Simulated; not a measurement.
Geometry relaxation, with input and output: InH$_{3}$ (charge +1)

InH$_{3}$, charge +1, multiplicity 2, computed with B3LYP/def2-SVP, UKS, core potentials def2-SVP.

The geometry comes from this level: PBE0-D4/def2-TZVP. Figures and captions count atoms from 1; the log counts them from 0 in places.

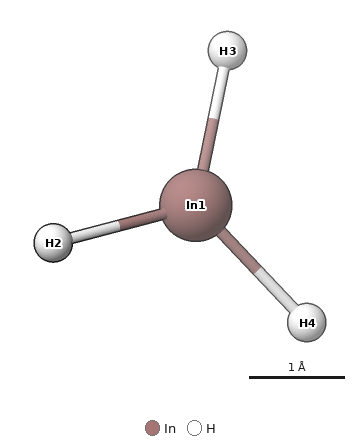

The starting structure (ball-and-stick view, seen at a tilt; atoms are numbered from 1 in the order of the input). Sticks mark near contacts.

Input:
```yaml
crystal:
  periodic: [false, false, false]
  atoms:
    - symbol: In
      position_ang: [0.013900, -0.015100, -0.005100]
    - symbol: H
      position_ang: [0.415500, 1.516000, 0.678200]
    - symbol: H
      position_ang: [-1.095600, -0.107300, -1.321400]
    - symbol: H
      position_ang: [0.721800, -1.454000, 0.628000]
basis:
  gaussian: {orbitals: def2-SVP}
magnetization: {spin_polarized: true, initial_magnetization: 1}
relax: {}
total_charge: 1
hamiltonian: {xc: {name: B3LYP}}
```

Machine: 1 thread of Arm Neoverse V2, 24 GiB of memory available, shared host.

Launch command:
```bash
dft run job.yaml --threads 1 --pin off --max-ram 3480MiB --events-out events.jsonl --progress --plain --runs-dir runs
```

What the program printed:
```
The last accepted step is kept in runs//last_step.txt (removed where the run ends without a failure and the disk answers)
Functional definition: B3LYP
  name "B3LYP"
  parameter a0 = 0.2
  parameter ax = 0.72
  parameter ac = 0.81
  exchange = (1 - a0 - ax)*slater_x + ax*b88_x + a0*exact_x
  correlation = (1 - ac)*vwn_rpa_c + ac*lyp_c
528 factors; integrals over basis functions are off by at most 3.3e-4 eV
mean field evaluation 1: about -5212.1593 eV, gradient 7.7e0 eV
mean field evaluation 2: about -5211.1209 eV, gradient 1.2e1 eV
mean field evaluation 4: about -5212.6868 eV, gradient 2.2e0 eV
mean field evaluation 8: about -5212.7453 eV, gradient 8.0e-2 eV
mean field evaluation 16: about -5212.7455 eV, gradient 5.6e-3 eV
mean field evaluation 32: about -5211.8611 eV, gradient 8.2e0 eV
mean field evaluation 64: about -5212.7456 eV, gradient 8.7e-5 eV
mean field -5212.74560903 eV, -191.5648678059 hartree, gradient 5.1e-6 eV, S^2 0.760438; 6 other end points of the search recorded, 0 dependent functions left out
the calculation of the forces begins
reference -5212.74582822 eV, -191.5648758611 hartree; 12, 11 occupied and 29, 30 virtual orbitals, 528 factors
relax step   1: F+E_penalty+E_count = -5212.74560903 eV  Δ(F+E_penalty+E_count) = +0.000e0 eV  max|allowed force component| = 2.076e0 eV/Å  Δτ_max = 0.0000 Å  (323 SCF iters, accepted)
these checks for a lower state are left out or cut short: starts, cluster_reference, orbital_swaps, neighbouring_geometries, increment
528 factors; integrals over basis functions are off by at most 3.1e-4 eV
mean field evaluation 96: about -5213.2047 eV, gradient 6.2e0 eV
mean field -5213.31716748 eV, -191.5858721915 hartree, gradient 2.0e-5 eV, S^2 0.757407; 1 other end points of the search recorded, 0 dependent functions left out
the calculation of the forces begins
reference -5213.31738799 eV, -191.5858802952 hartree; 12, 11 occupied and 29, 30 virtual orbitals, 528 factors
relax step   2: F+E_penalty+E_count = -5213.31716748 eV  Δ(F+E_penalty+E_count) = -5.716e-1 eV  max|allowed force component| = 1.390e0 eV/Å  Δτ_max = 0.1998 Å  (38 SCF iters, accepted)
these checks for a lower state are left out or cut short: starts, cluster_reference, orbital_swaps, neighbouring_geometries, increment
528 factors; integrals over basis functions are off by at most 3.4e-4 eV
mean field -5213.58700669 eV, -191.5957885997 hartree, gradient 2.7e-5 eV, S^2 0.753918; 0 other end points of the search recorded, 0 dependent functions left out
the calculation of the forces begins
reference -5213.58722810 eV, -191.5957967363 hartree; 12, 11 occupied and 29, 30 virtual orbitals, 528 factors
relax step   3: F+E_penalty+E_count = -5213.58700669 eV  Δ(F+E_penalty+E_count) = -2.698e-1 eV  max|allowed force component| = 5.835e-1 eV/Å  Δτ_max = 0.1948 Å  (29 SCF iters, accepted)
these checks for a lower state are left out or cut short: starts, cluster_reference, orbital_swaps, neighbouring_geometries, increment
528 factors; integrals over basis functions are off by at most 3.4e-4 eV
mean field -5213.66321438 eV, -191.5985891806 hartree, gradient 1.3e-5 eV, S^2 0.752234; 0 other end points of the search recorded, 0 dependent functions left out
the calculation of the forces begins
reference -5213.66343727 eV, -191.5985973716 hartree; 12, 11 occupied and 29, 30 virtual orbitals, 528 factors
relax step   4: F+E_penalty+E_count = -5213.66321438 eV  Δ(F+E_penalty+E_count) = -7.621e-2 eV  max|allowed force component| = 1.465e-1 eV/Å  Δτ_max = 0.1278 Å  (27 SCF iters, accepted)
these checks for a lower state are left out or cut short: starts, cluster_reference, orbital_swaps, neighbouring_geometries, increment
528 factors; integrals over basis functions are off by at most 3.4e-4 eV
mean field -5213.66897230 eV, -191.5988007801 hartree, gradient 2.1e-5 eV, S^2 0.751890; 0 other end points of the search recorded, 0 dependent functions left out
the calculation of the forces begins
reference -5213.66919599 eV, -191.5988090008 hartree; 12, 11 occupied and 29, 30 virtual orbitals, 528 factors
relax step   5: F+E_penalty+E_count = -5213.66897230 eV  Δ(F+E_penalty+E_count) = -5.758e-3 eV  max|allowed force component| = 5.171e-2 eV/Å  Δτ_max = 0.0274 Å  (24 SCF iters, accepted)
these checks for a lower state are left out or cut short: starts, cluster_reference, orbital_swaps, neighbouring_geometries, increment
528 factors; integrals over basis functions are off by at most 3.4e-4 eV
mean field evaluation 128: about -5213.6698 eV, gradient 2.3e-4 eV
mean field -5213.66983233 eV, -191.5988323860 hartree, gradient 2.5e-5 eV, S^2 0.751843; 0 other end points of the search recorded, 0 dependent functions left out
the calculation of the forces begins
reference -5213.67005638 eV, -191.5988406196 hartree; 12, 11 occupied and 29, 30 virtual orbitals, 528 factors
relax step   6: F+E_penalty+E_count = -5213.66983233 eV  Δ(F+E_penalty+E_count) = -8.600e-4 eV  max|allowed force component| = 1.992e-2 eV/Å  Δτ_max = 0.0132 Å  (22 SCF iters, accepted)
these checks for a lower state are left out or cut short: starts, cluster_reference, orbital_swaps, neighbouring_geometries, increment
528 factors; integrals over basis functions are off by at most 3.4e-4 eV
mean field -5213.67001154 eV, -191.5988389717 hartree, gradient 2.9e-5 eV, S^2 0.751723; 0 other end points of the search recorded, 0 dependent functions left out
the calculation of the forces begins
reference -5213.67023609 eV, -191.5988472236 hartree; 12, 11 occupied and 29, 30 virtual orbitals, 528 factors
relax step   7: F+E_penalty+E_count = -5213.67001154 eV  Δ(F+E_penalty+E_count) = -1.792e-4 eV  max|allowed force component| = 2.085e-2 eV/Å  Δτ_max = 0.0134 Å  (24 SCF iters, accepted)
these checks for a lower state are left out or cut short: starts, cluster_reference, orbital_swaps, neighbouring_geometries, increment
528 factors; integrals over basis functions are off by at most 3.4e-4 eV
mean field -5213.67018017 eV, -191.5988451686 hartree, gradient 7.9e-5 eV, S^2 0.751716; 0 other end points of the search recorded, 0 dependent functions left out
the calculation of the forces begins
reference -5213.67040489 eV, -191.5988534269 hartree; 12, 11 occupied and 29, 30 virtual orbitals, 528 factors
relax step   8: F+E_penalty+E_count = -5213.67018017 eV  Δ(F+E_penalty+E_count) = -1.686e-4 eV  max|allowed force component| = 1.933e-3 eV/Å  Δτ_max = 0.0085 Å  (19 SCF iters, accepted)
```

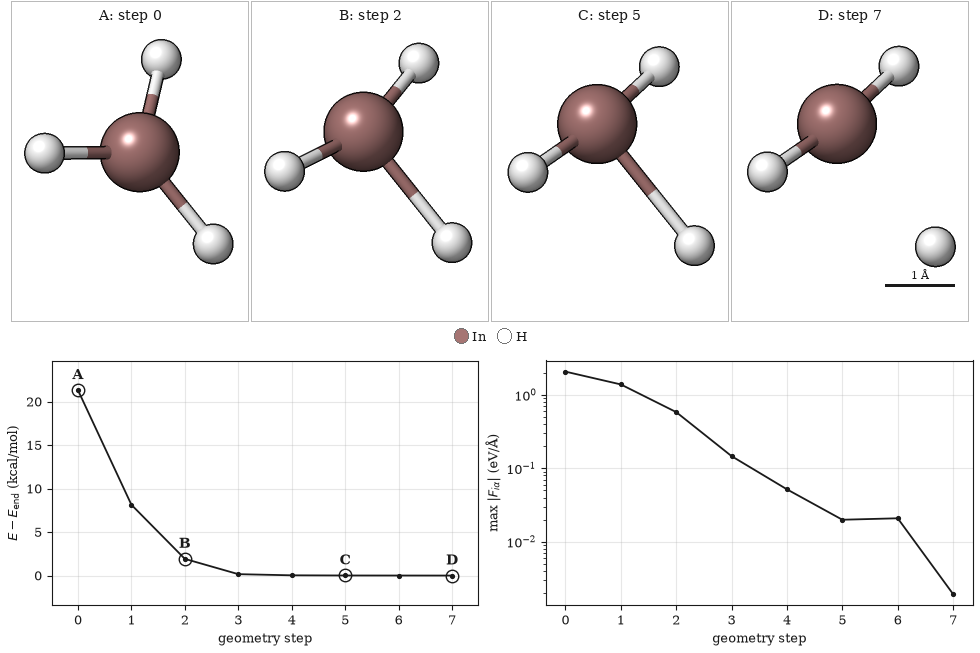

Frames of the relaxation (ball-and-stick view, seen at a tilt) above the curves, on which the letters mark them (the first geometry is step 0 here and step 1 in the log).

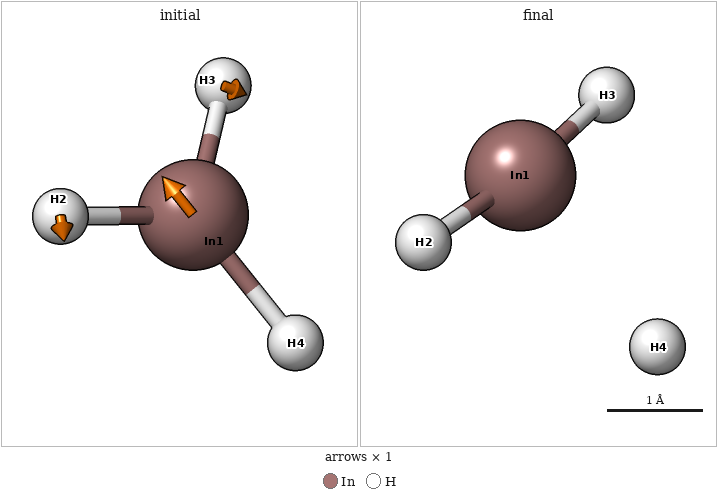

Before (left) and after (right) the relaxation, at one scale (ball-and-stick view, seen at a tilt). The orange arrows give the displacements, at true length. The energy falls by 21.3 kcal/mol in 7 geometry steps. The largest force component goes from 2.1 to 0.0019 eV/Å. In1 moves most after the best rigid fit: 0.53 Å. Largest moves by element: In 0.53 Å, H 0.30 Å. Distances before and after: In1–H4 1.724 → 2.309 Å, In1–H2 1.724 → 1.684 Å. Bonds break: In1–H4 (1.72 → 2.31 Å). Among the angles that change: H2–In1–H3 120.0° → 173.8°. (Atoms are counted from 1 in the order of the input.)

```
528 factors; integrals over basis functions are off by at most 3.4e-4 eV
mean field -5213.67018017 eV, -191.5988451686 hartree, gradient 7.9e-5 eV, S^2 0.751716; 1 other end points of the search recorded, 0 dependent functions left out
the calculation of the forces begins
reference -5213.67040489 eV, -191.5988534269 hartree; 12, 11 occupied and 29, 30 virtual orbitals, 528 factors
Total energy: -5213.67040489 eV, -191.5988534269 hartree
Atom 0 at    -0.204618     0.428678    -0.200549 Å, force    -0.000900     0.001933    -0.000790 eV/Å
Atom 1 at     0.609280     1.418432     0.892398 Å, force     0.000234    -0.001865     0.000018 eV/Å
Atom 2 at    -1.093070    -0.409458    -1.360159 Å, force     0.001235    -0.001021     0.001311 eV/Å
Atom 3 at     0.744009    -1.498052     0.648009 Å, force    -0.000570     0.000953    -0.000538 eV/Å
Dipole moment:     0.079107    -0.160654     0.070765 e Å
```

Trajectory as extended XYZ (Å, eV, eV/Å), 8 frames, from step=1 to step=8:
```
4
Properties=species:S:1:pos:R:3:forces:R:3 step=1 energy=-5212.74561
In    0.0139   -0.0151   -0.0051   -1.0332   2.0765  -0.9272
H     0.4155    1.5160    0.6782    0.5829  -0.0418   0.6791
H    -1.0956   -0.1073   -1.3214   -0.1481  -0.8266  -0.2882
H     0.7218   -1.4540    0.6280    0.5984  -1.2081   0.5363
4
Properties=species:S:1:pos:R:3:forces:R:3 step=2 energy=-5213.31717
In   -0.0641    0.1418   -0.0751   -0.6804   1.3896  -0.6076
H     0.5441    1.5268    0.8308    0.0759  -0.6599  -0.0020
H    -1.1427   -0.2836   -1.4011    0.3944  -0.3095   0.4206
H     0.7184   -1.4453    0.6252    0.2102  -0.4202   0.1889
4
Properties=species:S:1:pos:R:3:forces:R:3 step=3 energy=-5213.58701
In   -0.1443    0.3042   -0.1469   -0.2798   0.5835  -0.2482
H     0.6143    1.4658    0.9049   -0.1575  -0.4882  -0.2525
H    -1.1267   -0.4000   -1.3983    0.3572   0.0661   0.4288
H     0.7123   -1.4304    0.6201    0.0802  -0.1614   0.0719
4
Properties=species:S:1:pos:R:3:forces:R:3 step=4 energy=-5213.66321
In   -0.1964    0.4113   -0.1933   -0.0268   0.0496  -0.0247
H     0.6274    1.4098    0.9125   -0.1117  -0.1110  -0.1465
H    -1.0944   -0.4364   -1.3655    0.1081   0.1237   0.1441
H     0.7191   -1.4452    0.6260    0.0304  -0.0623   0.0271
4
Properties=species:S:1:pos:R:3:forces:R:3 step=5 energy=-5213.66897
In   -0.2039    0.4270   -0.2000    0.0047  -0.0139   0.0036
H     0.6146    1.4023    0.8964    0.0160   0.0517   0.0259
H    -1.0850   -0.4213   -1.3523   -0.0365  -0.0053  -0.0436
H     0.7300   -1.4684    0.6356    0.0158  -0.0325   0.0140
4
Properties=species:S:1:pos:R:3:forces:R:3 step=6 energy=-5213.66983
In   -0.2033    0.4255   -0.1994   -0.0005   0.0017  -0.0004
H     0.6126    1.4098    0.8952    0.0042   0.0187   0.0075
H    -1.0892   -0.4163   -1.3565   -0.0133  -0.0005  -0.0157
H     0.7354   -1.4794    0.6404    0.0096  -0.0199   0.0085
4
Properties=species:S:1:pos:R:3:forces:R:3 step=7 energy=-5213.67001
In   -0.2065    0.4324   -0.2023    0.0100  -0.0194   0.0090
H     0.6115    1.4124    0.8942    0.0016   0.0209   0.0047
H    -1.0901   -0.4143   -1.3573   -0.0140   0.0039  -0.0159
H     0.7407   -1.4909    0.6451    0.0025  -0.0053   0.0022
4
Properties=species:S:1:pos:R:3:forces:R:3 step=8 energy=-5213.67018
In   -0.2046    0.4287   -0.2005   -0.0009   0.0019  -0.0008
H     0.6093    1.4184    0.8924    0.0002  -0.0019   0.0000
H    -1.0931   -0.4095   -1.3602    0.0012  -0.0010   0.0013
H     0.7440   -1.4981    0.6480   -0.0006   0.0010  -0.0005
```

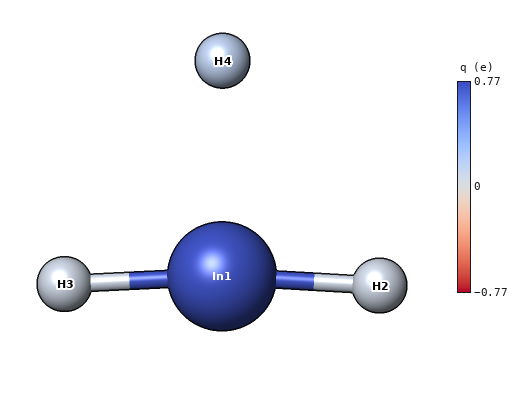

Mulliken charges, as the colour of each atom (ball-and-stick view, seen on its broad side; atoms are numbered from 1 in the order of the input). By element: In +0.73 and H +0.06 to +0.14 e.

Summary:

| quantity | value |
| --- | --- |
| outcome | converged |
| total energy | −191.598853 hartree |
| basis functions | 41 |
| largest force | 0.002 eV/Å |
| ⟨S²⟩ | 0.752 |
| SCF solution under orbital rotations | stable |
| wall time | 16 s |
| peak memory | 0.11 GiB |
